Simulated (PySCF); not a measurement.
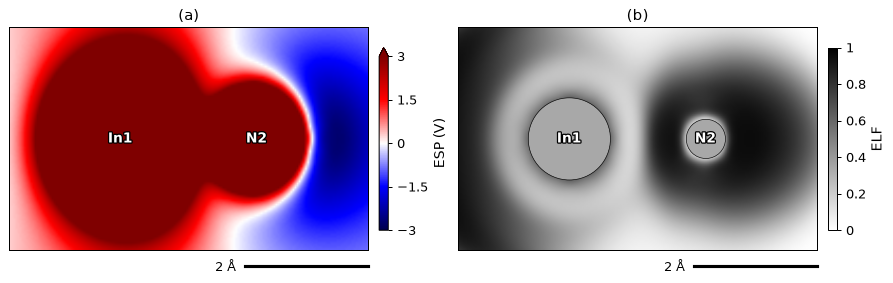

The picture shows: InN (triplet). (a) molecular electrostatic potential; (b) electron localisation function on a plane that holds the molecular axis. Grey discs cover the atomic cores in the ELF map.

These are results of PBE0/x2c-TZVPPall, spin-free X2C-1e, Gaussian nucleus, at a bond length of 2.219 Å (PySCF), not measurements.

Interpret the plot.

Answer. The section cuts through In and N sites. In–N (2.22 Å): the ELF is about 0.25 at the midpoint. The ELF also peaks beside N2, away from the bonds: non-bonding electrons, paired or unpaired. Outside the dense part of the molecule the potential is most negative (−2.7 V) near N2.
